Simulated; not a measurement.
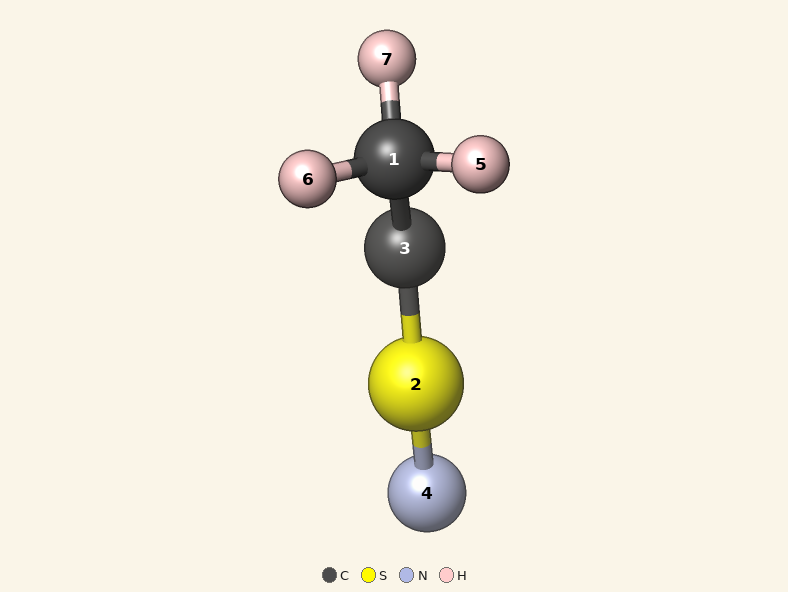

Numbered structure. Computed geometry: PBE0-D4/def2-TZVP optimisation. No frequency run is at hand to confirm it as a minimum.

Which atoms are bonded, and how long are the bonds?

```tsv
bond	length (Å)
C1–C3	1.464
C1–H5	1.092
C1–H6	1.092
C1–H7	1.093
S2–C3	1.502
S2–N4	1.470
```

Cost: the PBE0-D4/def2-TZVP run behind this (7 atoms in its input) took 60 s (wall time) on 2 threads of Arm Neoverse V2. The host was shared with other jobs. The program was a development build.
